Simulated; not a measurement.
# Quasiparticle gap of Si5BPC5 (zincblende [110] superlattice), part 3 of 3

Aim: the quasiparticle gap of Si5BPC5 (zincblende [110] superlattice), starting from PBEsol.

PBEsol, then G0W0 on it, plane waves, PAW. Known limits of the many-body steps: finite bands, screening cutoff and k mesh; no spin-orbit coupling in G0W0.

So far. Step 3 (Bands along the symmetry lines): Over mesh and path the gap is 0.265 eV, from k = (0.000, 0.000, 0.500) to k = (-0.500, 0.000, 0.500). The least direct gap found is 0.571 eV, at k = Γ. The program's warnings for this run: structure snapped to symmetry.

In doubt: masses and optical values from hybrid runs of this build are listed as unsure (in some of the runs), which bears on the screening that GW takes from such a start.

## (4) The quasiparticle correction

G0W0 replaces the xc potential by a self-energy built once from the orbitals of the start. Levels are corrected in the window of bands that the input names, at points of the mesh.

This step: G0W0 on PBEsol, plane waves, PAW; PAW set soft_1.

File input.yaml:

```yaml
crystal:
  lattice:
    - [3.1040577841, 0.0, 0.0]
    - [0.0, 4.4176228457, 1.0201e-06]
    - [0.0, 2.1064e-06, 9.314878733]
  atoms:
    - { symbol: B, position: [0.0, -0.0630640916, 0.0879521971] }
    - { symbol: P, position: [0.5, 0.1993212599, 0.0879523913] }
    - { symbol: Si, position: [0.5, 0.5206301293, 0.2680755177] }
    - { symbol: C, position: [0.0, 0.7590498563, 0.2506720883] }
    - { symbol: Si, position: [0.0, 0.0104186421, 0.4199577957] }
    - { symbol: C, position: [0.5, 0.258045131, 0.425786261] }
    - { symbol: Si, position: [0.5, 0.5090538712, 0.5879529891] }
    - { symbol: C, position: [0.0, 0.7584025738, 0.5879516152] }
    - { symbol: Si, position: [0.0, 0.0104173392, 0.7559473757] }
    - { symbol: C, position: [0.5, 0.2580448968, 0.750119737] }
    - { symbol: Si, position: [0.5, 0.5206316804, 0.9078289643] }
    - { symbol: C, position: [0.0, 0.7590487117, 0.9252326099] }
kpoints:
  mp_grid: { grid: [4, 4, 2] }
hamiltonian:
  xc: pbesol
  pseudopotentials: { kind: paw, paw: { folder: soft_1 }, xc_functional: pbe }
scf:
  occupations: { method: fixed }
gw:
  n_empty_bands: 334
  ecut_chi: 110.0
  qp_bands: [v4, c4]
  qp_kpoints: band_edges
  screening: { model: contour_deformation }
```

The run is started by

```bash
$ dft run input.yaml --threads 4 --pin off --max-ram 17510MiB --backend cpu --events-out ev --progress --plain --runs-dir out
```

Numbers of over 12 decimals in the logs are rounded to 6 here.

Output:

```text
[...]
Crystal: 12 atoms, lattice volume = 127.731 Å³
Basis set: ecut = 420 eV, 2479 PW (Γ)
Bands: 36, of which v1, the nominal top of the filled ones, is band 24 counted from 1 (23 counted from 0)
Symmetry: 4 space group operations
[...]
k-points: 18 of 32 (time reversal used)
[...]
SCF iter   1: F=—  HF=-5242.876177 eV  |F-HF|=—  |Δ(HF+E_count)|=         —  Δρ=1.19e-1  dr2=2.26e1  ethr=3.10e-3  ⟨swp⟩=5.3  Hψ=2748  notcnv=0  defer=156
[...]
SCF iter   8: F=-5235.774687 eV  HF=-5235.774687 eV  |F-HF|=5.91e-9  |Δ(HF+E_count)|=   7.65e-8  Δρ=4.82e-6  dr2=2.09e-8  ethr=2.08e-10  ⟨swp⟩=14.9  Hψ=4341  notcnv=0
SCF 1 converged in 8 iterations: F = -5235.774687 eV  dr2 = 2.09e-8
[...]
G₀W₀ screening: q 1/18
[... further progress lines ...]
SCF converged after 8 iterations
Free energy (F): -5235.774687 eV
[...]
Internal energy: -5235.774687 eV  (E = F + TS)
E sigma→0 (E₀):  -5235.774687 eV
Fermi energy:    9.975215 eV
[...]
--- Band table (eV; the first three rows and the last of 18) ---
  k-point 0: bands = [... 20 lower, 8.8569, 9.4264, 9.5303, 9.9508, 10.5119, 12.6825, 12.7532, 13.1222, ... 8 higher]
  k-point 1: bands = [... 20 lower, 8.3171, 8.9889, 9.0568, 9.9752, 11.3547, 11.7380, 13.9221, 14.5580, ... 8 higher]
  k-point 2: bands = [... 20 lower, 8.3694, 8.6175, 8.8156, 9.4723, 11.1445, 13.1631, 13.2144, 13.6656, ... 8 higher]
  k-point 17: bands = [... 20 lower, 7.3752, 7.5808, 7.6658, 8.0927, 13.6533, 13.8869, 14.0761, 14.2102, ... 8 higher]
--- G₀W₀: contour deformation, 8 samples at zero and on the imaginary axis and 1 off it, 32 q-points, 334 empty bands' worth ---
  eigenvalues of the whole cell's RPA ε∞ on this k-mesh (on a slab, of 1 + 4πα/V) = 7.5760, 7.8922, 9.0127; static W/v taken at q = 0 is 0.119946
  gw.qp_kpoints: band_edges: 9 of 18 stored k-points solved, in 1 pass; an edge of the gap read off the rows below is read off those points alone
    valence top: of the k-points left out ik 2 came nearest to being solved in a further pass, in band 24 (counted from 1, as in the quasiparticle table): it holds the edge there only if its correction is more favourable than any solved in that band by at least 0.503 eV; those differ by 0.180 eV
    conduction bottom: of the k-points left out ik 2 came nearest to being solved in a further pass, in band 25 (counted from 1, as in the quasiparticle table): it holds the edge there only if its correction is more favourable than any solved in that band by at least 0.914 eV; those differ by 0.160 eV
    ik  band        ε_KS         Σx   Σc(E_QP)       V_xc       Z   E_QP_lin       E_QP  E_QP is
     0    21      8.8569   -18.3303     2.2972   -15.5976  0.7837     8.4202     8.4214  root
     0    22      9.4264   -17.8473     1.9230   -15.5174  0.7878     9.0183     9.0195  root
     0    23      9.5303   -17.7308     1.8430   -15.5045  0.7880     9.1460     9.1471  root
     0    24      9.9508   -17.6398     1.7421   -15.4690  0.7881     9.5208     9.5221  root
     0    25     10.5119    -7.1812    -4.0399   -11.6079  0.8110    10.8997    10.8987  root
     0    26     12.6825    -7.1318    -4.5850   -12.2210  0.8039    13.1892    13.1868  root
     0    27     12.7532    -7.3296    -4.4706   -12.2808  0.8071    13.2357    13.2338  root
     0    28     13.1222    -7.2031    -4.5643   -12.2961  0.8080    13.6534    13.6510  root
     1    21      8.3171   -17.8477     2.1919   -15.2002  0.7828     7.8598     7.8614  root
     1    22      8.9889   -18.3653     2.2802   -15.6669  0.7845     8.5693     8.5707  root
     1    23      9.0568   -17.4088     1.8566   -15.1191  0.7870     8.6221     8.6237  root
     1    24      9.9752   -17.6797     1.7440   -15.5114  0.7881     9.5497     9.5510  root
     1    25     11.3547    -7.2912    -4.2351   -11.9633  0.8081    11.7931    11.7917  root
     1    26     11.7380    -7.3145    -4.3129   -12.0703  0.8068    12.1823    12.1807  root
     1    27     13.9221    -7.4214    -4.7202   -12.6651  0.7951    14.4482    14.4455  root
     1    28     14.5580    -7.6250    -4.9078   -13.1206  0.7950    15.1493    15.1457  root
     3    21      8.4059   -18.2915     2.4205   -15.4052  0.7826     7.9378     7.9400  root
     3    22      8.8821   -17.8511     2.0293   -15.3867  0.7857     8.4457     8.4471  root
     3    23      9.1739   -17.7991     1.9331   -15.4595  0.7862     8.7660     8.7673  root
     3    24      9.4579   -17.4982     1.8404   -15.1893  0.7861     8.9878     8.9895  root
     3    25     11.9742    -7.1641    -4.3982   -12.0276  0.8067    12.4413    12.4395  root
     3    26     12.2384    -7.3542    -4.4234   -12.2435  0.8043    12.7060    12.7043  root
     3    27     14.1406    -7.5752    -4.7903   -12.9046  0.7925    14.6829    14.6796  root
     3    28     14.5353    -8.5928    -4.8634   -14.0568  0.7912    15.1396    15.1360  root
     4    21      7.7667   -18.5321     2.6666   -15.3649  0.7764     7.2634     7.2660  root
     4    22      8.1785   -17.9247     2.2350   -15.2163  0.7807     7.7028     7.7050  root
     4    23      8.4334   -17.5610     2.0379   -15.0036  0.7824     7.9118     7.9139  root
     4    24      9.0315   -17.4823     1.9659   -15.0073  0.7836     8.5202     8.5224  root
     4    25     12.4391    -7.7450    -4.4088   -12.6325  0.8027    12.9196    12.9177  root
     4    26     13.0077    -7.4679    -4.5737   -12.5397  0.8036    13.5081    13.5058  root
     4    27     14.1410    -7.8529    -4.8702   -13.2915  0.7939    14.7128    14.7094  root
     4    28     14.1782    -8.7483    -4.8520   -14.2000  0.7914    14.7816    14.7780  root
     5    21      8.0421   -18.6220     2.5988   -15.5369  0.7781     7.5536     7.5558  root
     5    22      8.2881   -17.8243     2.1610   -15.1905  0.7816     7.8133     7.8152  root
     5    23      8.4711   -17.7796     2.1311   -15.1613  0.7821     7.9819     7.9840  root
     5    24      9.0384   -17.5008     1.9705   -15.0212  0.7837     8.5271     8.5294  root
     5    25     13.1491    -7.9239    -4.5591   -12.9893  0.7966    13.6577    13.6554  root
     5    26     13.6280    -7.6110    -4.7834   -12.9458  0.7968    14.1826    14.1794  root
     5    27     13.7599    -7.2973    -4.7980   -12.6459  0.8001    14.3138    14.3106  root
     5    28     13.8999    -8.1787    -4.7753   -13.5066  0.7957    14.4560    14.4526  root
[...]
13    25     10.2305    -7.4942    -3.8957   -11.7621  0.8116    10.6036    10.6027  root
    13    26     10.6949    -7.0462    -3.9865   -11.4049  0.8128    11.0680    11.0672  root
    13    27     12.3667    -7.4130    -4.2754   -12.1485  0.8082    12.8285    12.8268  root
    13    28     12.6415    -7.7518    -4.3564   -12.6182  0.8106    13.1536    13.1515  root
    16    21      7.7940   -18.2158     2.4785   -15.2671  0.7787     7.3221     7.3238  root
    16    22      8.0589   -18.2129     2.3031   -15.4194  0.7817     7.5663     7.5686  root
    16    23      8.4469   -18.0058     2.2410   -15.3073  0.7816     7.9877     7.9894  root
    16    24      8.6353   -18.0727     2.1668   -15.4060  0.7839     8.1332     8.1354  root
    16    25     13.4383    -8.5253    -4.5789   -13.6369  0.7939    13.9736    13.9709  root
    16    26     13.5462    -7.5816    -4.5780   -12.7024  0.7953    14.0921    14.0890  root
    16    27     14.1105    -7.8238    -4.6890   -13.0939  0.7943    14.6953    14.6916  root
    16    28     14.3454    -8.2907    -4.8202   -13.6834  0.7935    14.9212    14.9179  root
```

Run time: 4.8 min. Hardware: 4 threads of Arm Neoverse V1, shared host; peak memory 2 GiB.

Numbers from this step:

| Property | Result |
| --- | --- |
| bands summed | 358 |
| RPA ε∞ on this mesh (eigenvalues) | 7.576, 7.892, 9.013 |
| plane waves in the screening matrix | 345 |
| q-points in the mesh | 32 |
| G0W0 gap over the corrected points | 1.052 eV |
| k of the valence top | 0, 0, -0.5 |
| k of the conduction bottom | -0.5, 0, -0.5 |
| starting gap on the mesh | 0.2553 eV |
| Z at the valence top | 0.7881 |
| Z at the conduction bottom | 0.8116 |
| least direct G0W0 gap over the corrected points | 1.377 eV |

Over 9 of 18 irreducible mesh points the G0W0 gap is 1.052 eV, from k = (0.000, 0.000, -0.500) to k = (-0.500, 0.000, -0.500). The PBEsol gap of this run on the mesh is 0.255 eV. The two states that bound the G0W0 gap lie that far apart at the start, so the correction of the gap is 1.052 − 0.255 = +0.797 eV. The start of this run differs from the step before in mesh (8×6×4 and 4×4×2) and occupations. The program's warnings for this run: structure snapped to symmetry.

Labels follow the order of the start: v1 is the top filled band, c1 the lowest empty one; levels that stay degenerate share a row, the window can cut a multiplet, doubted levels are not marked in this list, bands outside the window were not corrected, and the list may be a part of the corrected levels. The levels before and after the correction (eV, zero at the valence-band top of each column):

```
           conduction bottom  valence top
Kohn-Sham               0.26         0.00
     G0W0               1.05         0.00
```

```
                      level  occupation  energy (eV)
Kohn-Sham     (0 0 -0.5) v3           2       -0.986
Kohn-Sham     (0 0 -0.5) v2           2       -0.918
Kohn-Sham     (0 0 -0.5) v1           2        0.000
Kohn-Sham     (0 0 -0.5) c1           0        1.379
Kohn-Sham     (0 0 -0.5) c2           0        1.763
Kohn-Sham     (0 0 -0.5) c3           0        3.947
Kohn-Sham  (-0.5 0 -0.5) v3           2       -3.301
Kohn-Sham  (-0.5 0 -0.5) v2           2       -2.956
Kohn-Sham  (-0.5 0 -0.5) v1           2       -2.726
Kohn-Sham  (-0.5 0 -0.5) c1           0        0.255
Kohn-Sham  (-0.5 0 -0.5) c2           0        0.720
Kohn-Sham  (-0.5 0 -0.5) c3           0        2.392
     G0W0     (0 0 -0.5) v3           2       -0.980
     G0W0     (0 0 -0.5) v2           2       -0.927
     G0W0     (0 0 -0.5) v1           2        0.000
     G0W0     (0 0 -0.5) c1           0        2.241
     G0W0     (0 0 -0.5) c2           0        2.630
     G0W0     (0 0 -0.5) c3           0        4.895
     G0W0  (-0.5 0 -0.5) v3           2       -3.434
     G0W0  (-0.5 0 -0.5) v2           2       -3.064
     G0W0  (-0.5 0 -0.5) v1           2       -2.906
     G0W0  (-0.5 0 -0.5) c1           0        1.052
     G0W0  (-0.5 0 -0.5) c2           0        1.516
     G0W0  (-0.5 0 -0.5) c3           0        3.276
```

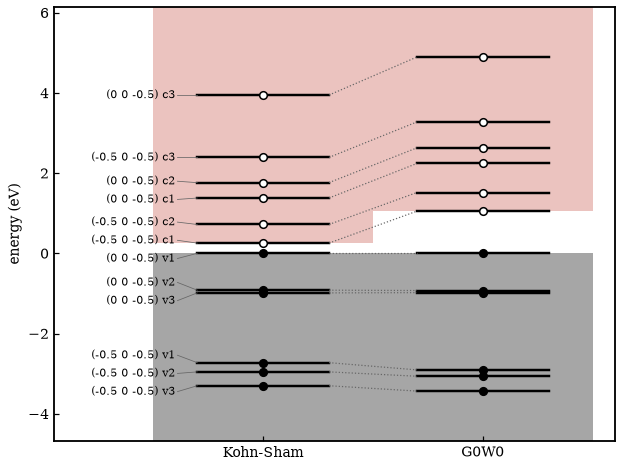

Levels before and after the correction. Shaded: valence and conduction bands. Filled marks are occupied levels, open marks empty ones.

The parts of the quasiparticle energy for the two states that bound the G0W0 gap, in eV on the run's own scale (QP = start + Σx + Σc − Vxc, with Σc at the quasiparticle energy):

```
             edge                        k  band   start       Σx      Σc      Vxc      Z      QP
      valence top   (0.000, 0.000, -0.500)    24   9.975  −17.680   1.744  −15.511  0.788   9.551
conduction bottom  (-0.500, 0.000, -0.500)    25  10.230   −7.494  −3.896  −11.762  0.812  10.603
```

## (5) Side by side

Each gap is the least one over the points named; times are wall times on shared hosts, not benchmarks. A G0W0 time includes the run's own self-consistent start. Rows marked * are further runs, not shown as steps, whose inputs differ from the G0W0 step on the same start in the columns given; solver thresholds can differ too. Symmetry makes (0.000, 0.000, 0.500) and (0.000, 0.000, -0.500) one point. Symmetry makes (-0.500, 0.000, 0.500) and (-0.500, 0.000, -0.500) one point.

```
       level   mesh       files, cutoff  bands summed, screening                           points  gap (eV)             valence top        conduction bottom  least direct gap (eV)     time
      PBEsol  8×6×4  soft_1 PAW, 420 eV                        -                    mesh and path     0.265   (0.000, 0.000, 0.500)   (-0.500, 0.000, 0.500)                  0.571     15 s
G0W0@PBEsol*  4×4×2  soft_1 PAW, 420 eV               108, 44 eV  9 of 18 irreducible mesh points     0.749  (0.000, 0.000, -0.500)  (-0.500, 0.000, -0.500)                  1.071     35 s
 G0W0@PBEsol  4×4×2  soft_1 PAW, 420 eV              358, 110 eV  9 of 18 irreducible mesh points     1.052  (0.000, 0.000, -0.500)  (-0.500, 0.000, -0.500)                  1.377  4.8 min
```

## (6) What came out

- PBEsol gap over mesh and path: 0.265 eV, from k = (0.000, 0.000, 0.500) to k = (-0.500, 0.000, 0.500)
- G0W0@PBEsol gap over 9 of 18 irreducible mesh points: 1.052 eV, from k = (0.000, 0.000, -0.500) to k = (-0.500, 0.000, -0.500)
- GW settings: 4×4×2 mesh, 334 empty bands, screening to 110 eV, PAW set soft_1 files
- known limits: finite bands, screening cutoff and k mesh; no spin-orbit coupling in G0W0

In words: Over 9 of 18 irreducible mesh points the G0W0 gap is 1.052 eV, from k = (0.000, 0.000, -0.500) to k = (-0.500, 0.000, -0.500). The PBEsol gap of this run on the mesh is 0.255 eV. The two states that bound the G0W0 gap lie that far apart at the start, so the correction of the gap is 1.052 − 0.255 = +0.797 eV. The valence state moves by 9.551 − 9.975 = −0.424 eV and the conduction state by 10.603 − 10.230 = +0.373 eV, on the run's own scale; with 108 bands the edge states move by +0.313 and +0.806 eV, so the split between the edges depends on the bands and cutoff. Both edges that PBEsol shows over mesh and path lie at k points where levels were corrected. Levels at other points were not corrected, so a lower G0W0 gap elsewhere in the zone is not ruled out. From 108 bands and 44 eV to 358 bands and 110 eV the gap moves by 1.052 − 0.749 = +0.303 eV; bands and screening cutoff rise together, so their parts are not told apart. Two runs can't test a law of convergence, so the limit is not known. G0W0 on other starts in this series, not shown as steps and not all at these settings: 1.194 eV on HSE06 (4×4×2, soft_1 PAW, 179 bands, 66 eV). For the G0W0 step: the program's warnings for this run: structure snapped to symmetry. For the further run with 108 bands on the 4×4×2 mesh, the program warns: structure snapped to symmetry. The G0W0 runs are scalar-relativistic. No pair of G0W0 runs that differ in the mesh alone is shown (4×4×2 is a supercell whose nearest images lie 12 Å apart), so the error from the mesh is not known here. G0W0 is shown with one set of atomic data (soft_1 PAW), so the error from the files is not known here.

[Paths, hosts, dates, memory and timing lines, banners, echoed tables and standing remarks are left out of the program output.]

[Logs are printed without paths, hosts, clocks, repeated set-up lines and the standing remarks that a program may print on its own settings, such as how far it seeks lower states.]

[Runs of the session that timed out or met a known fault of the program may be left out.]

[Cells called generated may have been cut or substituted from an entry of the Crystallography Open Database or the Materials Project.]

[Hosts, paths, dates, database ids (printed as entryN), source tags and the programs' standing remarks are cut or masked in the printed files.]

[Where an RPA ε∞ is given, it is that of the G0W0 mesh and is not shown converged in it. Names of k-points follow the symmetry that the program found, which can be lower than the space group named. Band edges on a path are those of the sampled points; other points can move an edge, and change direct to indirect where valleys lie close.]

[Hybrid gaps are those of their k-mesh and are not shown converged in it.]
